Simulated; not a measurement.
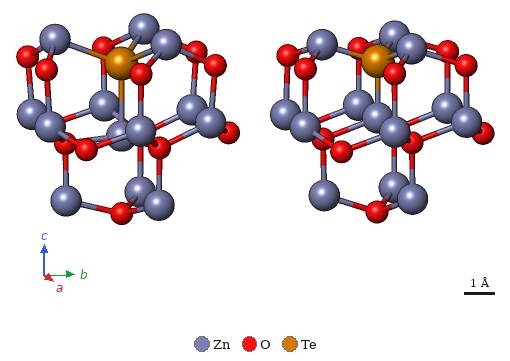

Two geometries of a defect cell of composition Zn96O95Te, drawn at one scale. One is the start of a relaxation, the other its converged end. A ball-and-stick model of the atoms within 4.2 Å of the atom that moves most (axes of the cell of the calculation (origin shifted)), seen slightly off an axis.

Level of theory: DFT, PBEsol, PAW, plane waves. Settings: plane-wave cutoff 420 eV; k-point mesh 1 × 1 × 1; mesh shifted by (0.25, 0.25, 0.25); no spin polarisation; atoms relaxed in a fixed cell; force threshold 0.03 eV/Å; at most 80 steps.

Which one is relaxed?

The left one is the relaxed one. Over 8 accepted moves (9 points after the start) the energy falls by 11.408 eV per cell of the calculation. Largest force component: 14 eV/Å at the start, 0.0023 eV/Å at the end. 1 step only repeated the SCF at the same geometry. The largest move is that of a Zn atom, 0.63 Å along −c. By element the largest moves are Zn 0.63 Å, O 0.21 Å, Te 0.10 Å. The lattice vectors keep their values. Some distances before and after: Te–Zn 1.900 → 2.471 Å, Te–Zn 1.959 → 2.497 Å, Te–Zn 1.963 → 2.471 Å, Te–Zn 2.031 → 2.474 Å. Bond angles that change, for instance: Zn–O–Zn 109.4° → 95.3°, O–Zn–Te 109.5° → 95.8°, O–Zn–O 106.4° → 119.1°. The run took 46 s on 1 × NVIDIA GB300 Max-Q with 8 threads of Arm Neoverse-V2, peak memory 2.8 GiB.
